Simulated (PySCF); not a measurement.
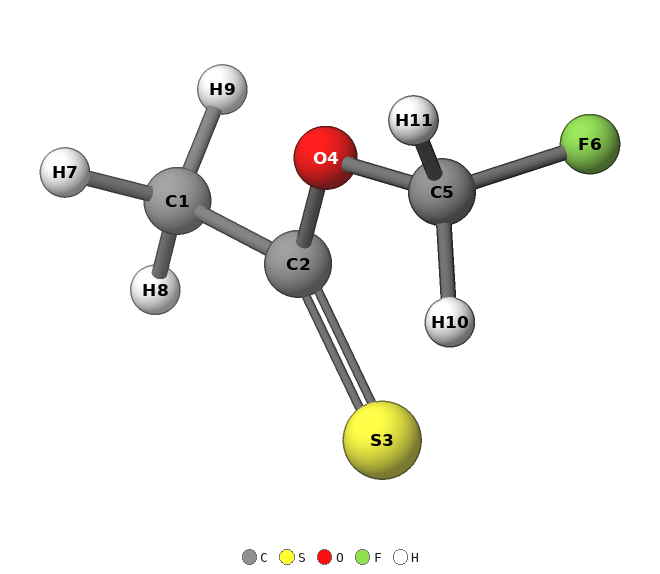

Computed geometry: GFN2-xTB optimisation. No frequency run is at hand to confirm it as a minimum. Method: B3LYP/pcJ-1 indirect spin-spin coupling, non-relativistic, gas phase (PySCF 2.14.0). Isotopes: 13C, 19F, 1H, 17O, 33S.

Give the spin–spin coupling constants of these pairs, with the number of bonds between them: C5/F6, O4/F6, F6/H10, F6/H11, C2/F6.

```json
{"pair": "C5, F6", "bonds apart": "1", "J (Hz)": "−281.2"}
{"pair": "O4, F6", "bonds apart": "2", "J (Hz)": "−25.4"}
{"pair": "F6, H10", "bonds apart": "2", "J (Hz)": "55.4"}
{"pair": "F6, H11", "bonds apart": "2", "J (Hz)": "55.5"}
{"pair": "C2, F6", "bonds apart": "3", "J (Hz)": "−3.9"}
```

Density functionals are unreliable for couplings to fluorine, so those rows may be far off.

Run time: the B3LYP/pcJ-1 indirect spin-spin coupling run behind this (11 atoms in its input) took 30 s on one thread (processor not recorded).
